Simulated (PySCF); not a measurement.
**SO2 (sulfur dioxide): r2SCAN/STO-6G**

Aim: the vertical singlet–triplet gap of SO2 (sulfur dioxide) at r2SCAN/STO-6G, from 2 runs. 

Program for the calculation: PySCF 2.14.0.

20 further runs of the same task are left out: 9 that didn't finish, 11 set aside as unsound or not needed.

## Step 1: The system as given

The species is SO2 (3 atoms), meant as a singlet with charge 0. As SMILES, `O=S=O`. Geometry: relaxed at GFN2-xTB.

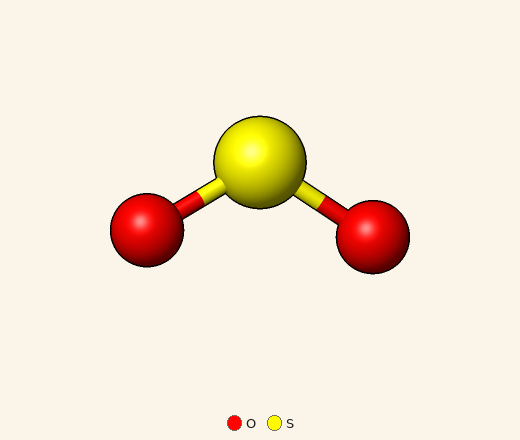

The structure, seen from a chosen angle (oxygen red, sulfur yellow).

## Step 2: A single-point energy at r2SCAN/STO-6G

run.py reads:

```python
from pyscf import gto, dft

molecule = gto.M(
    atom=[
    ('O', (-0.970250, 0.629650, -0.459050)),
    ('S', (0.280030, 0.371410, 0.194090)),
    ('O', (0.690220, -1.001060, 0.264960)),
],
    basis='sto-6g',
    verbose=3,
    max_memory=1860,
)

mf = dft.RKS(molecule, xc='r2scan')
mf.grids.level = 5
mf.conv_tol = 1e-10
mf.kernel()
if not mf.converged:
    mf = mf.newton().run(mf.mo_coeff, mf.mo_occ)

energy = mf.e_tot
print('E = %.10f Eh' % energy)
```

Launch:

```bash
OMP_NUM_THREADS=1 python run.py
```

What it wrote:

```text
converged SCF energy = -546.354346979226
E = -546.3543469792 Eh
```

Wall time 3.9 s (1 thread of Arm Neoverse V1, shared host); peak memory 0.2 GiB.

## Step 3: The triplet

input.py reads:

```python
from pyscf import gto, dft

mol = gto.M(
    atom='''
O       -0.970250       0.629650      -0.459050
S        0.280030       0.371410       0.194090
O        0.690220      -1.001060       0.264960
''',
    basis='sto-6g',
    max_memory=1860,
    charge=0,
    verbose=3,
    spin=2,
)

myscf = dft.UKS(mol, xc='r2scan')
myscf.conv_tol = 1e-10
myscf.grids.level = 5
myscf.kernel()
if not myscf.converged:
    myscf = myscf.newton().run(myscf.mo_coeff, myscf.mo_occ)

etot = myscf.e_tot
print('Final energy', etot)
```

Launch:

```bash
OMP_NUM_THREADS=1 python input.py
```

What it wrote:

```text
WARN: HOMO -0.125013719247375 >= LUMO -0.299496970872484

WARN: HOMO 0.0783734690833951 >= LUMO 0.0557492421444174

WARN: HOMO -0.0167498668312749 >= LUMO -0.0617497457522849

WARN: HOMO -0.0240022290560462 >= LUMO -0.0681808928674918

WARN: HOMO -0.0237412733377153 >= LUMO -0.0677645417441545

WARN: HOMO -0.0234675145527263 >= LUMO -0.0672821621661676

WARN: HOMO -0.0235594009467325 >= LUMO -0.067267595122094

WARN: HOMO -0.0235529009978812 >= LUMO -0.0672648615876756

WARN: HOMO -0.0235524412588738 >= LUMO -0.0672648715053182

WARN: HOMO -0.0235525711384836 >= LUMO -0.067265249441011

converged SCF energy = -546.283577360887  <S^2> = 2.0053701  2S+1 = 3.0035779
Final energy -546.2835773608865
```

It took 6 s on 1 thread of Arm Neoverse V1, shared host; peak memory 0.21 GiB.

## Step 4: Outcome

Level: r2SCAN/STO-6G.

| quantity | value |
| --- | --- |
| singlet: total energy | -546.35435 Eh |
| singlet: dipole moment | 1.51 D |
| singlet: HOMO energy | -2.56 eV |
| singlet: LUMO energy | 0.06 eV |
| singlet: HOMO–LUMO gap | 2.62 eV |
| triplet: total energy | -546.28358 Eh |
| triplet: dipole moment | 1.18 D |
| triplet: HOMO energy (highest over α and β) | -0.64 eV |
| triplet: ⟨S²⟩ | 2.005 |
| vertical energy of the triplet above the singlet | 1.926 eV |

At this shape the triplet lies 1.93 eV (186 kJ/mol) above the singlet. In a minimal basis such a difference can be off by several eV, whatever the method. Mulliken charges (singlet) run from -0.39 on O1 to +0.78 on S2; they depend strongly on the basis. Mulliken charges (triplet) run from -0.34 on O1 to +0.69 on S2; they depend strongly on the basis.
